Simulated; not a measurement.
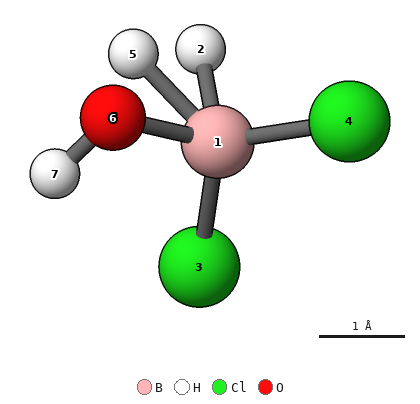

*The starting structure (ball-and-stick view, seen at a tilt; atoms are numbered from 1 in the order of the input).*

Bond lengths as drawn: B–Cl 1.79 to 1.81 Å, B–H 1.37 to 1.44 Å, B–O 1.55 Å and H–O 0.98 Å.

# Molecular dynamics, with input and output: BH3Cl2O (part 1 of 3)

- system: BH3Cl2O
- method: RKS PBE/def2-SVP

It belongs to a series of runs on one base structure; here: dynamics from the highest image of the converged band. Figures and captions count atoms from 1; the log counts them from 0 in places.

Input
```yaml
crystal:
  periodic: [false, false, false]
  atoms:
    - { symbol: B, position_ang: [-0.409963, -0.095272, -0.160096] }
    - { symbol: H, position_ang: [0.028377, -1.261182, 0.415029] }
    - { symbol: Cl, position_ang: [-0.038111, -0.194003, -1.927368] }
    - { symbol: Cl, position_ang: [-2.104941, 0.155739, 0.353122] }
    - { symbol: H, position_ang: [0.63894, -0.4809, 0.752515] }
    - { symbol: O, position_ang: [0.599777, 0.799459, 0.6051] }
    - { symbol: H, position_ang: [1.285921, 1.07626, -0.038301] }
basis:
  gaussian: { orbitals: def2-SVP }
hamiltonian:
  xc: pbe
md:
  timestep: 0.5
  n_steps: 200
  ensemble: nve
  temperature: 300.0
  initial_velocities: maxwell_boltzmann
  seed: 6603
```

Run on 2 threads of Intel Xeon (Granite Rapids), 16 GiB of memory available, shared host.

Run as:
```bash
dft run input.yaml --threads 2 --pin off --max-ram 3072MiB --backend cpu --events-out ev --progress --plain --runs-dir out
```

Log
```
Engine: dft, x86_64-unknown-linux-gnu
Functional definition: PBE
  parameter kappa = 0.804
  parameter beta = 0.06672455060314922
  exchange = pbe_x(kappa = kappa, mu = beta*pi^2/3)
  correlation = pbe_c(beta = beta)
861 factors; their error is unknown
mean field evaluation 1: about -27791.5672 eV, gradient 4.5e1 eV
mean field evaluation 2: about -27776.0283 eV, gradient 9.9e1 eV
mean field evaluation 4: about -27795.2966 eV, gradient 4.1e0 eV
mean field evaluation 8: about -27795.3412 eV, gradient 2.8e-1 eV
mean field evaluation 16: about -27795.3022 eV, gradient 1.4e-4 eV
mean field -27795.30223263 eV, -1021.4585167168 hartree, gradient 2.1e-5 eV, S^2 0.000000; 0 other end points of the search recorded, 0 dependent functions left out
the calculation of the forces begins
reference -27795.30225838 eV, -1021.4585176631 hartree; 25, 25 occupied and 54, 54 virtual orbitals, 861 factors
md step     0: t =     0.00 fs  T =   300.0 K  F+E_penalty+E_count = -27795.30223263 eV  E_kin = 0.193890 eV  conserved = -27795.10834264 eV  (26 SCF iters)
these checks for a lower state are left out or cut short: starts, cluster_reference, orbital_swaps, neighbouring_geometries, increment
861 factors; their error is unknown
mean field -27795.30038618 eV, -1021.4584488608 hartree, gradient 8.7e-6 eV, S^2 0.000000; 0 other end points of the search recorded, 0 dependent functions left out
the calculation of the forces begins
reference -27795.30041194 eV, -1021.4584498076 hartree; 25, 25 occupied and 54, 54 virtual orbitals, 861 factors
md step     1: t =     0.50 fs  T =   297.2 K  F+E_penalty+E_count = -27795.30038618 eV  E_kin = 0.192064 eV  conserved = -27795.10832209 eV  (29 SCF iters)
[... from here on the SCF iterations and repeated set-up lines of each step are left out, up to the last step ...]
md step     2: t =     1.00 fs  T =   289.0 K  F+E_penalty+E_count = -27795.29504601 eV  E_kin = 0.186764 eV  conserved = -27795.10828186 eV  (29 SCF iters)
md step     3: t =     1.50 fs  T =   276.3 K  F+E_penalty+E_count = -27795.28681610 eV  E_kin = 0.178589 eV  conserved = -27795.10822712 eV  (29 SCF iters)
md step     4: t =     2.00 fs  T =   260.5 K  F+E_penalty+E_count = -27795.27653307 eV  E_kin = 0.168369 eV  conserved = -27795.10816381 eV  (29 SCF iters)
md step     5: t =     2.50 fs  T =   243.0 K  F+E_penalty+E_count = -27795.26516978 eV  E_kin = 0.157071 eV  conserved = -27795.10809898 eV  (29 SCF iters)
md step     6: t =     3.00 fs  T =   225.4 K  F+E_penalty+E_count = -27795.25373520 eV  E_kin = 0.145697 eV  conserved = -27795.10803778 eV  (29 SCF iters)
md step     7: t =     3.50 fs  T =   209.2 K  F+E_penalty+E_count = -27795.24318860 eV  E_kin = 0.135204 eV  conserved = -27795.10798410 eV  (29 SCF iters)
md step     8: t =     4.00 fs  T =   195.6 K  F+E_penalty+E_count = -27795.23437282 eV  E_kin = 0.126432 eV  conserved = -27795.10794077 eV  (29 SCF iters)
md step     9: t =     4.50 fs  T =   185.8 K  F+E_penalty+E_count = -27795.22797041 eV  E_kin = 0.120062 eV  conserved = -27795.10790875 eV  (29 SCF iters)
md step    10: t =     5.00 fs  T =   180.4 K  F+E_penalty+E_count = -27795.22448618 eV  E_kin = 0.116598 eV  conserved = -27795.10788777 eV  (29 SCF iters)
md step    11: t =     5.50 fs  T =   180.1 K  F+E_penalty+E_count = -27795.22425195 eV  E_kin = 0.116376 eV  conserved = -27795.10787643 eV  (28 SCF iters)
md step    12: t =     6.00 fs  T =   185.0 K  F+E_penalty+E_count = -27795.22744980 eV  E_kin = 0.119577 eV  conserved = -27795.10787270 eV  (27 SCF iters)
md step    13: t =     6.50 fs  T =   195.4 K  F+E_penalty+E_count = -27795.23414649 eV  E_kin = 0.126272 eV  conserved = -27795.10787433 eV  (27 SCF iters)
md step    14: t =     7.00 fs  T =   211.1 K  F+E_penalty+E_count = -27795.24433193 eV  E_kin = 0.136452 eV  conserved = -27795.10787984 eV  (27 SCF iters)
md step    15: t =     7.50 fs  T =   232.2 K  F+E_penalty+E_count = -27795.25795179 eV  E_kin = 0.150063 eV  conserved = -27795.10788836 eV  (27 SCF iters)
md step    16: t =     8.00 fs  T =   258.4 K  F+E_penalty+E_count = -27795.27492876 eV  E_kin = 0.167028 eV  conserved = -27795.10790032 eV  (27 SCF iters)
md step    17: t =     8.50 fs  T =   289.7 K  F+E_penalty+E_count = -27795.29516764 eV  E_kin = 0.187251 eV  conserved = -27795.10791701 eV  (27 SCF iters)
md step    18: t =     9.00 fs  T =   325.9 K  F+E_penalty+E_count = -27795.31855005 eV  E_kin = 0.210611 eV  conserved = -27795.10793948 eV  (25 SCF iters)
md step    19: t =     9.50 fs  T =   366.7 K  F+E_penalty+E_count = -27795.34493626 eV  E_kin = 0.236971 eV  conserved = -27795.10796519 eV  (27 SCF iters)
md step    20: t =    10.00 fs  T =   411.9 K  F+E_penalty+E_count = -27795.37421123 eV  E_kin = 0.266224 eV  conserved = -27795.10798676 eV  (27 SCF iters)
md step    21: t =    10.50 fs  T =   461.7 K  F+E_penalty+E_count = -27795.40640530 eV  E_kin = 0.298415 eV  conserved = -27795.10798997 eV  (27 SCF iters)
md step    22: t =    11.00 fs  T =   516.7 K  F+E_penalty+E_count = -27795.44189584 eV  E_kin = 0.333936 eV  conserved = -27795.10795954 eV  (27 SCF iters)
md step    23: t =    11.50 fs  T =   578.2 K  F+E_penalty+E_count = -27795.48159861 eV  E_kin = 0.373707 eV  conserved = -27795.10789177 eV  (26 SCF iters)
md step    24: t =    12.00 fs  T =   648.5 K  F+E_penalty+E_count = -27795.52694859 eV  E_kin = 0.419136 eV  conserved = -27795.10781276 eV  (26 SCF iters)
md step    25: t =    12.50 fs  T =   729.8 K  F+E_penalty+E_count = -27795.57944278 eV  E_kin = 0.471666 eV  conserved = -27795.10777713 eV  (28 SCF iters)
md step    26: t =    13.00 fs  T =   823.1 K  F+E_penalty+E_count = -27795.63977993 eV  E_kin = 0.531941 eV  conserved = -27795.10783861 eV  (28 SCF iters)
md step    27: t =    13.50 fs  T =   926.9 K  F+E_penalty+E_count = -27795.70706312 eV  E_kin = 0.599059 eV  conserved = -27795.10800409 eV  (28 SCF iters)
md step    28: t =    14.00 fs  T =  1037.5 K  F+E_penalty+E_count = -27795.77872856 eV  E_kin = 0.670512 eV  conserved = -27795.10821669 eV  (28 SCF iters)
md step    29: t =    14.50 fs  T =  1149.7 K  F+E_penalty+E_count = -27795.85142798 eV  E_kin = 0.743037 eV  conserved = -27795.10839085 eV  (28 SCF iters)
md step    30: t =    15.00 fs  T =  1259.3 K  F+E_penalty+E_count = -27795.92234822 eV  E_kin = 0.813880 eV  conserved = -27795.10846779 eV  (28 SCF iters)
md step    31: t =    15.50 fs  T =  1364.2 K  F+E_penalty+E_count = -27795.99014277 eV  E_kin = 0.881698 eV  conserved = -27795.10844461 eV  (28 SCF iters)
md step    32: t =    16.00 fs  T =  1464.7 K  F+E_penalty+E_count = -27796.05501400 eV  E_kin = 0.946648 eV  conserved = -27795.10836553 eV  (28 SCF iters)
md step    33: t =    16.50 fs  T =  1562.4 K  F+E_penalty+E_count = -27796.11806129 eV  E_kin = 1.009770 eV  conserved = -27795.10829146 eV  (28 SCF iters)
md step    34: t =    17.00 fs  T =  1658.8 K  F+E_penalty+E_count = -27796.18033766 eV  E_kin = 1.072065 eV  conserved = -27795.10827307 eV  (28 SCF iters)
md step    35: t =    17.50 fs  T =  1754.2 K  F+E_penalty+E_count = -27796.24205164 eV  E_kin = 1.133719 eV  conserved = -27795.10833267 eV  (27 SCF iters)
md step    36: t =    18.00 fs  T =  1847.1 K  F+E_penalty+E_count = -27796.30221880 eV  E_kin = 1.193765 eV  conserved = -27795.10845401 eV  (27 SCF iters)
md step    37: t =    18.50 fs  T =  1934.6 K  F+E_penalty+E_count = -27796.35892498 eV  E_kin = 1.250343 eV  conserved = -27795.10858193 eV  (26 SCF iters)
md step    38: t =    19.00 fs  T =  2013.8 K  F+E_penalty+E_count = -27796.41018665 eV  E_kin = 1.301546 eV  conserved = -27795.10864099 eV  (27 SCF iters)
md step    39: t =    19.50 fs  T =  2083.4 K  F+E_penalty+E_count = -27796.45510114 eV  E_kin = 1.346524 eV  conserved = -27795.10857713 eV  (26 SCF iters)
md step    40: t =    20.00 fs  T =  2144.8 K  F+E_penalty+E_count = -27796.49462230 eV  E_kin = 1.386212 eV  conserved = -27795.10841017 eV  (26 SCF iters)
md step    41: t =    20.50 fs  T =  2201.7 K  F+E_penalty+E_count = -27796.53120439 eV  E_kin = 1.422957 eV  conserved = -27795.10824700 eV  (26 SCF iters)
md step    42: t =    21.00 fs  T =  2257.5 K  F+E_penalty+E_count = -27796.56720834 eV  E_kin = 1.459003 eV  conserved = -27795.10820567 eV  (26 SCF iters)
md step    43: t =    21.50 fs  T =  2313.0 K  F+E_penalty+E_count = -27796.60317745 eV  E_kin = 1.494867 eV  conserved = -27795.10831001 eV  (26 SCF iters)
md step    44: t =    22.00 fs  T =  2365.8 K  F+E_penalty+E_count = -27796.63750734 eV  E_kin = 1.529042 eV  conserved = -27795.10846535 eV  (26 SCF iters)
md step    45: t =    22.50 fs  T =  2412.7 K  F+E_penalty+E_count = -27796.66784682 eV  E_kin = 1.559302 eV  conserved = -27795.10854505 eV  (26 SCF iters)
md step    46: t =    23.00 fs  T =  2451.6 K  F+E_penalty+E_count = -27796.69297390 eV  E_kin = 1.584480 eV  conserved = -27795.10849348 eV  (26 SCF iters)
md step    47: t =    23.50 fs  T =  2483.9 K  F+E_penalty+E_count = -27796.71367140 eV  E_kin = 1.605326 eV  conserved = -27795.10834532 eV  (26 SCF iters)
md step    48: t =    24.00 fs  T =  2512.9 K  F+E_penalty+E_count = -27796.73223707 eV  E_kin = 1.624056 eV  conserved = -27795.10818134 eV  (26 SCF iters)
md step    49: t =    24.50 fs  T =  2542.4 K  F+E_penalty+E_count = -27796.75124267 eV  E_kin = 1.643166 eV  conserved = -27795.10807674 eV  (26 SCF iters)
md step    50: t =    25.00 fs  T =  2575.1 K  F+E_penalty+E_count = -27796.77233018 eV  E_kin = 1.664255 eV  conserved = -27795.10807471 eV  (27 SCF iters)
md step    51: t =    25.50 fs  T =  2610.8 K  F+E_penalty+E_count = -27796.79551146 eV  E_kin = 1.687336 eV  conserved = -27795.10817593 eV  (27 SCF iters)
md step    52: t =    26.00 fs  T =  2647.1 K  F+E_penalty+E_count = -27796.81916786 eV  E_kin = 1.710834 eV  conserved = -27795.10833391 eV  (27 SCF iters)
md step    53: t =    26.50 fs  T =  2680.4 K  F+E_penalty+E_count = -27796.84078248 eV  E_kin = 1.732312 eV  conserved = -27795.10847060 eV  (27 SCF iters)
md step    54: t =    27.00 fs  T =  2707.2 K  F+E_penalty+E_count = -27796.85816574 eV  E_kin = 1.749656 eV  conserved = -27795.10850942 eV  (27 SCF iters)
md step    55: t =    27.50 fs  T =  2726.6 K  F+E_penalty+E_count = -27796.87064298 eV  E_kin = 1.762222 eV  conserved = -27795.10842080 eV  (27 SCF iters)
md step    56: t =    28.00 fs  T =  2740.5 K  F+E_penalty+E_count = -27796.87946614 eV  E_kin = 1.771202 eV  conserved = -27795.10826432 eV  (27 SCF iters)
md step    57: t =    28.50 fs  T =  2752.1 K  F+E_penalty+E_count = -27796.88687350 eV  E_kin = 1.778704 eV  conserved = -27795.10816988 eV  (27 SCF iters)
md step    58: t =    29.00 fs  T =  2763.4 K  F+E_penalty+E_count = -27796.89419213 eV  E_kin = 1.785963 eV  conserved = -27795.10822873 eV  (27 SCF iters)
md step    59: t =    29.50 fs  T =  2772.9 K  F+E_penalty+E_count = -27796.90052955 eV  E_kin = 1.792125 eV  conserved = -27795.10840503 eV  (27 SCF iters)
md step    60: t =    30.00 fs  T =  2776.9 K  F+E_penalty+E_count = -27796.90329582 eV  E_kin = 1.794726 eV  conserved = -27795.10856995 eV  (27 SCF iters)
md step    61: t =    30.50 fs  T =  2771.9 K  F+E_penalty+E_count = -27796.90007851 eV  E_kin = 1.791462 eV  conserved = -27795.10861620 eV  (26 SCF iters)
md step    62: t =    31.00 fs  T =  2756.8 K  F+E_penalty+E_count = -27796.89024441 eV  E_kin = 1.781716 eV  conserved = -27795.10852870 eV  (26 SCF iters)
md step    63: t =    31.50 fs  T =  2733.8 K  F+E_penalty+E_count = -27796.87520420 eV  E_kin = 1.766835 eV  conserved = -27795.10836870 eV  (27 SCF iters)
md step    64: t =    32.00 fs  T =  2706.6 K  F+E_penalty+E_count = -27796.85750198 eV  E_kin = 1.749283 eV  conserved = -27795.10821900 eV  (27 SCF iters)
md step    65: t =    32.50 fs  T =  2678.9 K  F+E_penalty+E_count = -27796.83952043 eV  E_kin = 1.731378 eV  conserved = -27795.10814252 eV  (27 SCF iters)
md step    66: t =    33.00 fs  T =  2652.5 K  F+E_penalty+E_count = -27796.82247317 eV  E_kin = 1.714311 eV  conserved = -27795.10816266 eV  (27 SCF iters)
md step    67: t =    33.50 fs  T =  2626.9 K  F+E_penalty+E_count = -27796.80601898 eV  E_kin = 1.697759 eV  conserved = -27795.10826012 eV  (27 SCF iters)
md step    68: t =    34.00 fs  T =  2599.7 K  F+E_penalty+E_count = -27796.78857469 eV  E_kin = 1.680197 eV  conserved = -27795.10837728 eV  (27 SCF iters)
md step    69: t =    34.50 fs  T =  2568.2 K  F+E_penalty+E_count = -27796.76824563 eV  E_kin = 1.659811 eV  conserved = -27795.10843431 eV  (27 SCF iters)
md step    70: t =    35.00 fs  T =  2530.9 K  F+E_penalty+E_count = -27796.74407557 eV  E_kin = 1.635706 eV  conserved = -27795.10836923 eV  (27 SCF iters)
md step    71: t =    35.50 fs  T =  2489.2 K  F+E_penalty+E_count = -27796.71697069 eV  E_kin = 1.608778 eV  conserved = -27795.10819283 eV  (27 SCF iters)
md step    72: t =    36.00 fs  T =  2447.0 K  F+E_penalty+E_count = -27796.68950471 eV  E_kin = 1.581498 eV  conserved = -27795.10800717 eV  (27 SCF iters)
md step    73: t =    36.50 fs  T =  2408.3 K  F+E_penalty+E_count = -27796.66439753 eV  E_kin = 1.556459 eV  conserved = -27795.10793896 eV  (27 SCF iters)
md step    74: t =    37.00 fs  T =  2374.5 K  F+E_penalty+E_count = -27796.64266073 eV  E_kin = 1.534630 eV  conserved = -27795.10803040 eV  (27 SCF iters)
md step    75: t =    37.50 fs  T =  2343.8 K  F+E_penalty+E_count = -27796.62298788 eV  E_kin = 1.514789 eV  conserved = -27795.10819877 eV  (27 SCF iters)
md step    76: t =    38.00 fs  T =  2312.6 K  F+E_penalty+E_count = -27796.60295716 eV  E_kin = 1.494644 eV  conserved = -27795.10831329 eV  (27 SCF iters)
md step    77: t =    38.50 fs  T =  2278.6 K  F+E_penalty+E_count = -27796.58094821 eV  E_kin = 1.472646 eV  conserved = -27795.10830240 eV  (27 SCF iters)
md step    78: t =    39.00 fs  T =  2242.1 K  F+E_penalty+E_count = -27796.55723314 eV  E_kin = 1.449047 eV  conserved = -27795.10818593 eV  (27 SCF iters)
md step    79: t =    39.50 fs  T =  2205.9 K  F+E_penalty+E_count = -27796.53370093 eV  E_kin = 1.425663 eV  conserved = -27795.10803842 eV  (28 SCF iters)
md step    80: t =    40.00 fs  T =  2173.6 K  F+E_penalty+E_count = -27796.51271884 eV  E_kin = 1.404782 eV  conserved = -27795.10793664 eV  (27 SCF iters)
md step    81: t =    40.50 fs  T =  2147.6 K  F+E_penalty+E_count = -27796.49592104 eV  E_kin = 1.387994 eV  conserved = -27795.10792707 eV  (27 SCF iters)
md step    82: t =    41.00 fs  T =  2128.2 K  F+E_penalty+E_count = -27796.48345602 eV  E_kin = 1.375441 eV  conserved = -27795.10801477 eV  (27 SCF iters)
md step    83: t =    41.50 fs  T =  2113.2 K  F+E_penalty+E_count = -27796.47390620 eV  E_kin = 1.365744 eV  conserved = -27795.10816194 eV  (27 SCF iters)
md step    84: t =    42.00 fs  T =  2099.0 K  F+E_penalty+E_count = -27796.46490057 eV  E_kin = 1.356604 eV  conserved = -27795.10829661 eV  (28 SCF iters)
md step    85: t =    42.50 fs  T =  2082.5 K  F+E_penalty+E_count = -27796.45425764 eV  E_kin = 1.345918 eV  conserved = -27795.10834005 eV  (27 SCF iters)
md step    86: t =    43.00 fs  T =  2062.4 K  F+E_penalty+E_count = -27796.44120802 eV  E_kin = 1.332955 eV  conserved = -27795.10825327 eV  (28 SCF iters)
md step    87: t =    43.50 fs  T =  2040.7 K  F+E_penalty+E_count = -27796.42696040 eV  E_kin = 1.318876 eV  conserved = -27795.10808420 eV  (28 SCF iters)
md step    88: t =    44.00 fs  T =  2020.7 K  F+E_penalty+E_count = -27796.41395894 eV  E_kin = 1.306003 eV  conserved = -27795.10795592 eV  (28 SCF iters)
md step    89: t =    44.50 fs  T =  2005.4 K  F+E_penalty+E_count = -27796.40407034 eV  E_kin = 1.296099 eV  conserved = -27795.10797180 eV  (28 SCF iters)
md step    90: t =    45.00 fs  T =  1994.4 K  F+E_penalty+E_count = -27796.39708910 eV  E_kin = 1.288971 eV  conserved = -27795.10811841 eV  (28 SCF iters)
md step    91: t =    45.50 fs  T =  1984.6 K  F+E_penalty+E_count = -27796.39092957 eV  E_kin = 1.282651 eV  conserved = -27795.10827843 eV  (27 SCF iters)
md step    92: t =    46.00 fs  T =  1972.8 K  F+E_penalty+E_count = -27796.38333261 eV  E_kin = 1.274997 eV  conserved = -27795.10833514 eV  (26 SCF iters)
md step    93: t =    46.50 fs  T =  1957.8 K  F+E_penalty+E_count = -27796.37359031 eV  E_kin = 1.265334 eV  conserved = -27795.10825619 eV  (28 SCF iters)
md step    94: t =    47.00 fs  T =  1941.8 K  F+E_penalty+E_count = -27796.36305502 eV  E_kin = 1.254963 eV  conserved = -27795.10809201 eV  (27 SCF iters)
md step    95: t =    47.50 fs  T =  1928.6 K  F+E_penalty+E_count = -27796.35439021 eV  E_kin = 1.246465 eV  conserved = -27795.10792523 eV  (28 SCF iters)
md step    96: t =    48.00 fs  T =  1922.4 K  F+E_penalty+E_count = -27796.35028445 eV  E_kin = 1.242459 eV  conserved = -27795.10782533 eV  (28 SCF iters)
md step    97: t =    48.50 fs  T =  1925.6 K  F+E_penalty+E_count = -27796.35234238 eV  E_kin = 1.244517 eV  conserved = -27795.10782574 eV  (27 SCF iters)
md step    98: t =    49.00 fs  T =  1938.1 K  F+E_penalty+E_count = -27796.36054299 eV  E_kin = 1.252625 eV  conserved = -27795.10791769 eV  (25 SCF iters)
md step    99: t =    49.50 fs  T =  1957.8 K  F+E_penalty+E_count = -27796.37339085 eV  E_kin = 1.265340 eV  conserved = -27795.10805045 eV  (26 SCF iters)
md step   100: t =    50.00 fs  T =  1981.4 K  F+E_penalty+E_count = -27796.38873125 eV  E_kin = 1.280584 eV  conserved = -27795.10814696 eV  (27 SCF iters)
md step   101: t =    50.50 fs  T =  2006.5 K  F+E_penalty+E_count = -27796.40496104 eV  E_kin = 1.296820 eV  conserved = -27795.10814098 eV  (26 SCF iters)
md step   102: t =    51.00 fs  T =  2033.1 K  F+E_penalty+E_count = -27796.42204539 eV  E_kin = 1.314019 eV  conserved = -27795.10802677 eV  (26 SCF iters)
md step   103: t =    51.50 fs  T =  2063.6 K  F+E_penalty+E_count = -27796.44157102 eV  E_kin = 1.333680 eV  conserved = -27795.10789058 eV  (26 SCF iters)
md step   104: t =    52.00 fs  T =  2100.6 K  F+E_penalty+E_count = -27796.46545134 eV  E_kin = 1.357590 eV  conserved = -27795.10786087 eV  (26 SCF iters)
md step   105: t =    52.50 fs  T =  2144.6 K  F+E_penalty+E_count = -27796.49405541 eV  E_kin = 1.386058 eV  conserved = -27795.10799726 eV  (26 SCF iters)
md step   106: t =    53.00 fs  T =  2192.7 K  F+E_penalty+E_count = -27796.52534998 eV  E_kin = 1.417119 eV  conserved = -27795.10823139 eV  (26 SCF iters)
md step   107: t =    53.50 fs  T =  2239.6 K  F+E_penalty+E_count = -27796.55589455 eV  E_kin = 1.447467 eV  conserved = -27795.10842738 eV  (26 SCF iters)
```

The PBE/def2-SVP dynamics run behind this (7 atoms in its input) needed 1.7 min of wall time on 2 threads of Intel Xeon 6975P-C (Granite Rapids). The machine was shared, so the time is rough. The program was a development build.
